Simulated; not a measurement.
## Geometry relaxation, with input and output: Ba$_{7}$LiTi$_{8}$O$_{23}$ (charge −1) (part 1 of 3)

Ba$_{7}$LiTi$_{8}$O$_{23}$ (defect cell, 39 atoms in the cell, total charge −1), computed with DFT, PBEsol, PAW, plane waves.

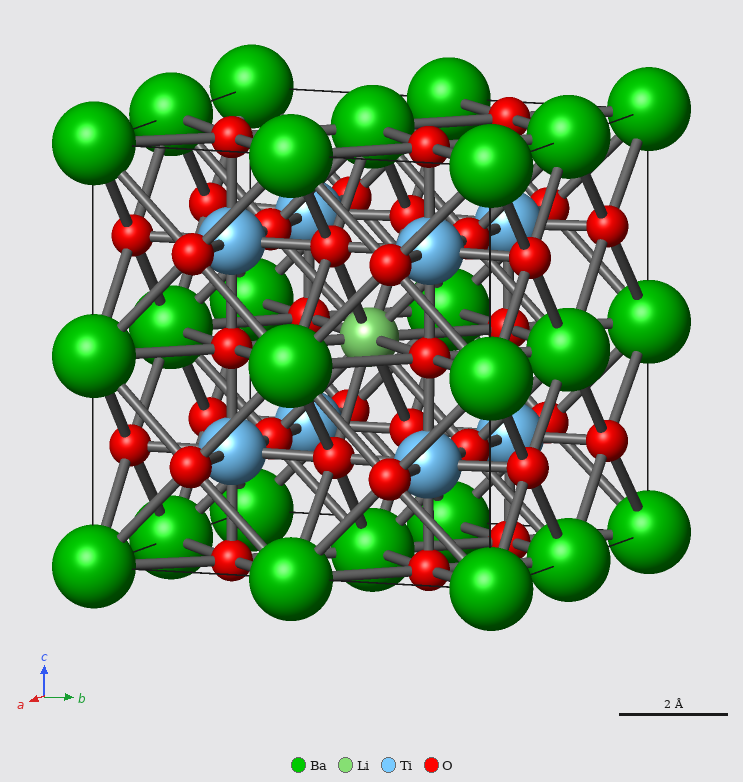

Fig. 1: The structure as given in the input (ball-and-stick view of the cell of the calculation, seen slightly off an axis).

### The input
```yaml
crystal:
  lattice:
    - [7.940420, 0.000000, 0.000000]
    - [0.000000, 7.940420, 0.000000]
    - [0.000000, 0.000000, 7.940420]
  atoms:
    - { symbol: Ba, position: [0.995813, 0.001780, 0.000425] }
    - { symbol: Ba, position: [0.997409, 0.002397, 0.497992] }
    - { symbol: Ba, position: [0.998146, 0.498654, 0.997186] }
    - { symbol: Ba, position: [0.000111, 0.497898, 0.501178] }
    - { symbol: Ba, position: [0.500412, 0.999419, 0.002376] }
    - { symbol: Ba, position: [0.504726, 0.000560, 0.499840] }
    - { symbol: Ba, position: [0.497954, 0.505398, 0.999583] }
    - { symbol: Li, position: [0.498644, 0.497413, 0.502153], spin: 0.667 }
    - { symbol: Ti, position: [0.250429, 0.246354, 0.250352], spin: 0.667 }
    - { symbol: Ti, position: [0.249903, 0.247524, 0.748091], spin: 0.667 }
    - { symbol: Ti, position: [0.252220, 0.754342, 0.250311] }
    - { symbol: Ti, position: [0.251795, 0.749954, 0.750080] }
    - { symbol: Ti, position: [0.750109, 0.252424, 0.253655] }
    - { symbol: Ti, position: [0.746390, 0.249139, 0.750082] }
    - { symbol: Ti, position: [0.754005, 0.746276, 0.249127] }
    - { symbol: Ti, position: [0.753170, 0.750746, 0.754075] }
    - { symbol: O, position: [0.249390, 0.246006, 0.501620] }
    - { symbol: O, position: [0.251099, 0.751174, 0.000133] }
    - { symbol: O, position: [0.252014, 0.749296, 0.503322] }
    - { symbol: O, position: [0.750435, 0.251176, 0.995438] }
    - { symbol: O, position: [0.751901, 0.251012, 0.497310] }
    - { symbol: O, position: [0.752985, 0.748318, 0.999247] }
    - { symbol: O, position: [0.747745, 0.747442, 0.500609] }
    - { symbol: O, position: [0.003081, 0.248132, 0.249174] }
    - { symbol: O, position: [0.996025, 0.250616, 0.751585] }
    - { symbol: O, position: [0.000485, 0.747949, 0.246528] }
    - { symbol: O, position: [0.999875, 0.749710, 0.753086] }
    - { symbol: O, position: [0.495140, 0.250037, 0.248816] }
    - { symbol: O, position: [0.504703, 0.250957, 0.744668] }
    - { symbol: O, position: [0.503119, 0.749356, 0.249789] }
    - { symbol: O, position: [0.497418, 0.747967, 0.748105] }
    - { symbol: O, position: [0.252680, 0.997894, 0.250554] }
    - { symbol: O, position: [0.246508, 0.996364, 0.756593] }
    - { symbol: O, position: [0.248325, 0.501951, 0.250451] }
    - { symbol: O, position: [0.248135, 0.502166, 0.754496] }
    - { symbol: O, position: [0.749587, 0.995743, 0.253305] }
    - { symbol: O, position: [0.748641, 0.000945, 0.749502] }
    - { symbol: O, position: [0.746808, 0.507084, 0.250488] }
    - { symbol: O, position: [0.749242, 0.501258, 0.750493] }
  symmetry: { detect: false }
kpoints:
  mp_grid: { grid: [1, 1, 1], shift: [0.25, 0.25, 0.25] }
hamiltonian:
  xc: pbesol
total_charge: -1
magnetization:
  spin_polarized: true
scf:
  occupations: { method: fermi_dirac, width: 0.01 }
relax:
  f_tol: 0.03
  max_steps: 80
  escape_saddle: false
  adjacent_minimum: "off"
output:
  forces: true
  eigenvalues: true
  populations: true
  charged_corrections: { epsilon: 300 }
```

Hardware: 12 threads of AMD EPYC, 24 GiB of memory available, shared host.

Launch command:
```bash
dft run in.yaml --threads 12 --pin off --max-ram 22800MiB --runs-dir r --events-out ev --progress --plain
```

### The program's output
```
Pseudopotentials: kind: paw
Functional definition: PBEsol
  exchange = pbesol_x
  correlation = pbesol_c
Crystal: 39 atoms, lattice volume = 500.646 Å³
Basis set: ecut = 420 eV, 9795 PW (Γ), exchange–correlation on 108×108×108 points (8 copies of the dense FFT grid, shifted against one another)
Bands: 195, of which v1, the nominal top of the filled ones, is band 154 counted from 1 (153 counted from 0)
Symmetry: 1 space group operations
k-points: 1
Non-local potential: Ba, projectors of the file, l = 0: 3, l = 1: 2, l = 2: 2, l = 3: 2
Non-local potential: Li, projectors of the file, l = 0: 3, l = 1: 2, l = 2: 1
Non-local potential: Ti, projectors of the file, l = 0: 3, l = 1: 2, l = 2: 3, l = 3: 1
Non-local potential: O, projectors of the file, l = 0: 2, l = 1: 2, l = 2: 1
PAW form: soft (Blöchl's): semilocal exchange-correlation on the pseudo side does not see the compensation charge
PAW frozen core: Ba, regenerated for the run's functional, and the local potential with it (the file was generated under x = pbe(κ = 0.804, μ = 0.2195149727645171), c = pbe(β = 0.06672455060314922))
PAW frozen core: Ti, regenerated for the run's functional, and the local potential with it (the file was generated under x = pbe(κ = 0.804, μ = 0.2195149727645171), c = pbe(β = 0.06672455060314922))
PAW frozen core: O, regenerated for the run's functional, and the local potential with it (the file was generated under x = pbe(κ = 0.804, μ = 0.2195149727645171), c = pbe(β = 0.06672455060314922))
PAW one-centre angular grid: Ba, 194 points (default); XC on 64 Gauss nodes
PAW one-centre angular grid: Li, 110 points (default); XC on 64 Gauss nodes
PAW one-centre angular grid: Ti, 590 points (default); XC on 64 Gauss nodes
PAW one-centre angular grid: O, 110 points (default); XC on 64 Gauss nodes
Initial density: superposition of atomic densities (chi_scale 0.1, normalization cell, long waves kept (reshape's long-wave potential 0.27 eV rms))
Starting moments: Σ|m| = 2.001 μB on 3 of 39 sites
Initial wavefunctions: pseudopotential atomic-orbital guess
Functional: x = pbesol(κ = 0.804, μ = 0.12345679012345678), c = pbesol(β = 0.046)
SCF iter   1: F=—  HF=-73989.224660 eV  |F-HF|=—  |Δ(HF+E_count)|=         —  Δρ=3.48e-2 (↑3.48e-2 ↓3.17e-2)  dr2=3.51e1  dr2_m=2.46e-1  M=0.000 μB ∫|m|=0.862 μB  β_m=0.30  ethr=3.10e-3  ⟨swp⟩=5.5  Hψ=1598  notcnv=0  defer=29
Mixer restart at iter 1: flushing history
preconditioner: auto → Resta (q_TF=auto, 2.516 Å⁻¹)  ε∞=5.9  [insulator: Δε(μ)=1.115 eV  Ē_g=11.333 eV  σ=0.010 eV  W_gap=1.00  n_scr=146 (ndim 8)  ℏωp=25.1 eV  f_vac=0.000  D(μ)=0.00/eV (n_scr^D=0)  ε∞_Penn≈5.9]
spin=Collinear: Resta preconditioning applied to the charge; magnetization (m = ρ↑ − ρ↓) channel mixes plain (no charge-response kernel on spin).
SCF iter   2: F=—  HF=-73984.088772 eV  |F-HF|=—  |Δ(HF+E_count)|=    5.14e0  Δρ=2.06e-2 (↑2.06e-2 ↓1.86e-2)  dr2=1.43e1  dr2_m=1.41e-1  M=0.000 μB ∫|m|=0.705 μB  β_m=0.52  ethr=3.10e-3  ⟨swp⟩=3.0  Hψ=570  notcnv=0  defer=66
SCF iter   3: F=—  HF=-73981.224750 eV  |F-HF|=—  |Δ(HF+E_count)|=    2.86e0  Δρ=1.03e-2 (↑9.76e-3 ↓1.03e-2)  dr2=2.91e0  dr2_m=1.80e-2  M=0.001 μB ∫|m|=0.394 μB  β_m=0.50  ethr=3.10e-3  ⟨swp⟩=3.5  Hψ=676  notcnv=0  defer=66
SCF iter   4: F=—  HF=-73980.876734 eV  |F-HF|=—  |Δ(HF+E_count)|=   3.48e-1  Δρ=4.62e-3 (↑4.34e-3 ↓4.62e-3)  dr2=7.22e-1  dr2_m=7.92e-3  M=0.000 μB ∫|m|=0.258 μB  β_m=0.56  ethr=9.45e-4  ⟨swp⟩=4.0  Hψ=778  notcnv=0  defer=66
SCF iter   5: F=—  HF=-73980.793435 eV  |F-HF|=—  |Δ(HF+E_count)|=   8.33e-2  Δρ=3.10e-3 (↑3.10e-3 ↓2.93e-3)  dr2=3.09e-1  dr2_m=1.52e-3  M=0.000 μB ∫|m|=0.122 μB  β_m=0.53  ethr=2.35e-4  ⟨swp⟩=3.0  Hψ=564  notcnv=0  defer=66
SCF iter   6: F=—  HF=-73980.769696 eV  |F-HF|=—  |Δ(HF+E_count)|=   2.37e-2  Δρ=1.44e-3 (↑1.39e-3 ↓1.44e-3)  dr2=6.84e-2  dr2_m=5.92e-4  M=0.000 μB ∫|m|=0.084 μB  β_m=0.57  ethr=1.00e-4  ⟨swp⟩=3.0  Hψ=756  notcnv=0  defer=66
SCF iter   7: F=—  HF=-73980.764082 eV  |F-HF|=—  |Δ(HF+E_count)|=         —  Δρ=8.27e-4 (↑7.45e-4 ↓8.27e-4)  dr2=1.72e-2  dr2_m=2.60e-4  M=-0.000 μB ∫|m|=0.066 μB  β_m=0.57  ethr=2.22e-5  ⟨swp⟩=3.0  Hψ=729  notcnv=0  defer=66
Mixer restart at iter 7: flushing history
SCF iter   8: F=—  HF=-73980.766972 eV  |F-HF|=—  |Δ(HF+E_count)|=   2.89e-3  Δρ=5.80e-4 (↑5.80e-4 ↓5.30e-4)  dr2=1.01e-2  dr2_m=1.05e-4  M=-0.000 μB ∫|m|=0.071 μB  β_m=0.55  ethr=5.59e-6  ⟨swp⟩=3.0  Hψ=703  notcnv=0  defer=66
SCF iter   9: F=—  HF=-73980.766117 eV  |F-HF|=—  |Δ(HF+E_count)|=   8.55e-4  Δρ=2.95e-4 (↑2.95e-4 ↓2.90e-4)  dr2=3.78e-3  dr2_m=5.83e-5  M=-0.000 μB ∫|m|=0.076 μB  β_m=0.71  ethr=3.29e-6  ⟨swp⟩=2.0  Hψ=590  notcnv=0  defer=66
SCF iter  10: F=—  HF=-73980.766210 eV  |F-HF|=—  |Δ(HF+E_count)|=   9.25e-5  Δρ=3.90e-4 (↑3.88e-4 ↓3.90e-4)  dr2=3.58e-3  dr2_m=5.77e-5  M=-0.000 μB ∫|m|=0.106 μB  β_m=0.52  ethr=1.23e-6  ⟨swp⟩=2.0  Hψ=706  notcnv=0  defer=66
SCF iter  11: F=—  HF=-73980.765739 eV  |F-HF|=—  |Δ(HF+E_count)|=   4.70e-4  Δρ=1.49e-4 (↑1.49e-4 ↓1.38e-4)  dr2=2.62e-4  dr2_m=5.89e-5  M=-0.000 μB ∫|m|=0.125 μB  β_m=0.76  ethr=1.16e-6  ⟨swp⟩=2.0  Hψ=698  notcnv=0  defer=66
SCF iter  12: F=—  HF=-73980.765971 eV  |F-HF|=—  |Δ(HF+E_count)|=   2.31e-4  Δρ=2.42e-4 (↑2.42e-4 ↓1.07e-4)  dr2=3.34e-4  dr2_m=1.17e-4  M=-0.000 μB ∫|m|=0.170 μB  β_m=0.76  ethr=8.49e-8  ⟨swp⟩=2.5  Hψ=715  notcnv=0  defer=66
SCF iter  13: F=—  HF=-73980.766378 eV  |F-HF|=—  |Δ(HF+E_count)|=   4.07e-4  Δρ=2.04e-4 (↑2.04e-4 ↓1.99e-4)  dr2=8.37e-5  dr2_m=1.69e-4  M=-0.000 μB ∫|m|=0.229 μB  β_m=0.88  ethr=8.49e-8  ⟨swp⟩=3.0  Hψ=714  notcnv=0  defer=66
SCF iter  14: F=—  HF=-73980.766458 eV  |F-HF|=—  |Δ(HF+E_count)|=   8.02e-5  Δρ=2.47e-4 (↑2.47e-4 ↓1.69e-4)  dr2=1.04e-4  dr2_m=1.93e-4  M=-0.000 μB ∫|m|=0.241 μB  β_m=0.41  ethr=2.72e-8  ⟨swp⟩=2.0  Hψ=698  notcnv=0  defer=66
SCF iter  15: F=-73980.767164 eV  HF=-73980.767003 eV  |F-HF|=1.61e-4  |Δ(HF+E_count)|=   5.45e-4  Δρ=2.95e-4 (↑2.95e-4 ↓1.97e-4)  dr2=1.99e-4  dr2_m=2.67e-4  M=-0.000 μB ∫|m|=0.300 μB  β_m=0.45  ethr=2.72e-8  ⟨swp⟩=3.0  Hψ=707  notcnv=0  defer=66
SCF iter  16: F=-73980.768015 eV  HF=-73980.768056 eV  |F-HF|=4.07e-5  |Δ(HF+E_count)|=   1.05e-3  Δρ=3.88e-4 (↑3.88e-4 ↓2.01e-4)  dr2=6.40e-4  dr2_m=3.70e-4  M=-0.000 μB ∫|m|=0.395 μB  β_m=0.57  ethr=2.72e-8  ⟨swp⟩=3.0  Hψ=716  notcnv=0  defer=66
SCF iter  17: F=-73980.767636 eV  HF=-73980.770335 eV  |F-HF|=2.70e-3  |Δ(HF+E_count)|=   2.28e-3  Δρ=6.18e-4 (↑6.18e-4 ↓1.41e-4)  dr2=4.26e-3  dr2_m=4.70e-4  M=-0.000 μB ∫|m|=0.572 μB  β_m=0.55  ethr=2.72e-8  ⟨swp⟩=4.0  Hψ=962  notcnv=0  defer=66  recentre
SCF iter  18: F=-73980.767272 eV  HF=-73980.770406 eV  |F-HF|=3.13e-3  |Δ(HF+E_count)|=   7.07e-5  Δρ=6.53e-4 (↑6.53e-4 ↓1.25e-4)  dr2=4.92e-3  dr2_m=5.20e-4  M=-0.000 μB ∫|m|=0.575 μB  β_m=0.60  ethr=2.72e-8  ⟨swp⟩=2.0  Hψ=667  notcnv=0  defer=66  recentre
SCF iter  19: F=-73980.767440 eV  HF=-73980.770397 eV  |F-HF|=2.96e-3  |Δ(HF+E_count)|=   8.53e-6  Δρ=6.44e-4 (↑6.44e-4 ↓1.30e-4)  dr2=4.76e-3  dr2_m=5.07e-4  M=-0.000 μB ∫|m|=0.574 μB  β_m=0.41  ethr=2.72e-8  ⟨swp⟩=2.0  Hψ=612  notcnv=0  defer=66
SCF iter  20: F=-73980.760955 eV  HF=-73980.772528 eV  |F-HF|=1.16e-2  |Δ(HF+E_count)|=   2.13e-3  Δρ=9.39e-4 (↑9.39e-4 ↓2.54e-4)  dr2=1.59e-2  dr2_m=5.93e-4  M=-0.000 μB ∫|m|=0.736 μB  β_m=1.00  ethr=2.72e-8  ⟨swp⟩=4.0  Hψ=962  notcnv=0  defer=66  recentre
Mixer restart at iter 22: flushing history
iteration 22: the SCF's residuals had fallen too slowly under its mixing. It goes on by minimising its free energy, and can end on another state than longer mixing would; under `scf.algorithm: density_mixing` no SCF does so, but by `scf.convergence.dm_fallback`
at 7 of the mixer's solves, the last at iteration 21, it left a direction of its history that read negative out of its fit and stepped the other way along it
WARN: the net moment that the starting moments add up to was not kept: the SCF closed with a net magnetisation of 2.1e-6 μB in size, at most 0.1 of the 2.001 μB that the starting moments add up to as vectors. Its absolute magnetisation is 7.5e-1 μB, where they sum to 2.001 μB in size (3 sites): that figure counts also what cancels out within the cell. The system's net moment may be that small; thi
relax step   1: F+E_penalty+E_count = -73980.77136295 eV  Δ(F+E_penalty+E_count) = +0.000e0 eV  max|allowed force component| = 1.964e0 eV/Å  Δτ_max = 0.0000 Å  (27 SCF iters, dr2 threshold 2.25e-5 eV, accepted)
Initial density: handed on by an earlier stage of this run
Starting moments: Σ|m| = 2.001 μB on 3 of 39 sites; this step starts from the density that it was given
Initial wavefunctions: those handed on with the density
preconditioner: auto → Resta (q_TF=auto, 2.516 Å⁻¹)  ε∞=6.4  [insulator: Δε(μ)=0.314 eV  Ē_g=10.824 eV  σ=0.010 eV  W_gap=1.00  n_scr=146 (ndim 8)  ℏωp=25.1 eV  f_vac=0.014  D(μ)=0.00/eV (n_scr^D=0)  ε∞_Penn≈6.4]
spin=Collinear: Resta preconditioning applied to the charge; magnetization (m = ρ↑ − ρ↓) channel mixes plain (no charge-response kernel on spin).
the net moment that the starting moments add up to was not kept: the SCF closed with a net magnetisation of 1.7e-4 μB in size, at most 0.1 of the 2.001 μB that the starting moments add up to as vectors. Its absolute magnetisation is 1.8e0 μB, where they sum to 2.001 μB in size (3 sites): that figure counts also what cancels out within the cell.
relax step   2: F+E_penalty+E_count = -73981.01644315 eV  Δ(F+E_penalty+E_count) = -2.451e-1 eV  max|allowed force component| = 1.421e0 eV/Å  Δτ_max = 0.1950 Å  (13 SCF iters, dr2 threshold 1.00e-4 eV, accepted)
preconditioner: auto → Resta (q_TF=auto, 2.516 Å⁻¹)  ε∞=6.2  [insulator: Δε(μ)=0.110 eV  Ē_g=10.964 eV  σ=0.010 eV  W_gap=0.99  n_scr=146 (ndim 8)  ℏωp=25.1 eV  f_vac=0.011  D(μ)=0.80/eV (n_scr^D=0)  ε∞_Penn≈6.2]
spin=Collinear: Resta preconditioning applied to the charge; magnetization (m = ρ↑ − ρ↓) channel mixes plain (no charge-response kernel on spin).
the net moment that the starting moments add up to was not kept: the SCF closed with a net magnetisation of 4.4e-3 μB in size, at most 0.1 of the 2.001 μB that the starting moments add up to as vectors. Its absolute magnetisation is 1.6e0 μB, where they sum to 2.001 μB in size (3 sites): that figure counts also what cancels out within the cell.
relax step   3: F+E_penalty+E_count = -73981.49879230 eV  Δ(F+E_penalty+E_count) = -4.823e-1 eV  max|allowed force component| = 2.501e0 eV/Å  Δτ_max = 0.2000 Å  (19 SCF iters, dr2 threshold 1.00e-4 eV, accepted)
preconditioner: auto → Resta (q_TF=auto, 2.516 Å⁻¹)  ε∞=6.3  [insulator: Δε(μ)=0.093 eV  Ē_g=10.903 eV  σ=0.010 eV  W_gap=0.98  n_scr=146 (ndim 8)  ℏωp=25.1 eV  f_vac=0.013  D(μ)=2.69/eV (n_scr^D=6)  ε∞_Penn≈6.3]
spin=Collinear: Resta preconditioning applied to the charge; magnetization (m = ρ↑ − ρ↓) channel mixes plain (no charge-response kernel on spin).
the net moment that the starting moments add up to was not kept: the SCF closed with a net magnetisation of 5.7e-4 μB in size, at most 0.1 of the 2.001 μB that the starting moments add up to as vectors. Its absolute magnetisation is 1.7e0 μB, where they sum to 2.001 μB in size (3 sites): that figure counts also what cancels out within the cell.
relax step   4: F+E_penalty+E_count = -73981.78409830 eV  Δ(F+E_penalty+E_count) = -2.853e-1 eV  max|allowed force component| = 3.904e-1 eV/Å  Δτ_max = 0.1431 Å  (15 SCF iters, dr2 threshold 1.00e-4 eV, accepted)
preconditioner: auto → Resta (q_TF=auto, 2.516 Å⁻¹)  ε∞=6.3  [insulator: Δε(μ)=0.109 eV  Ē_g=10.901 eV  σ=0.010 eV  W_gap=0.99  n_scr=146 (ndim 8)  ℏωp=25.1 eV  f_vac=0.014  D(μ)=1.14/eV (n_scr^D=0)  ε∞_Penn≈6.3]
spin=Collinear: Resta preconditioning applied to the charge; magnetization (m = ρ↑ − ρ↓) channel mixes plain (no charge-response kernel on spin).
the net moment that the starting moments add up to was not kept: the SCF closed with a net magnetisation of 3.4e-4 μB in size, at most 0.1 of the 2.001 μB that the starting moments add up to as vectors. Its absolute magnetisation is 1.7e0 μB, where they sum to 2.001 μB in size (3 sites): that figure counts also what cancels out within the cell.
```
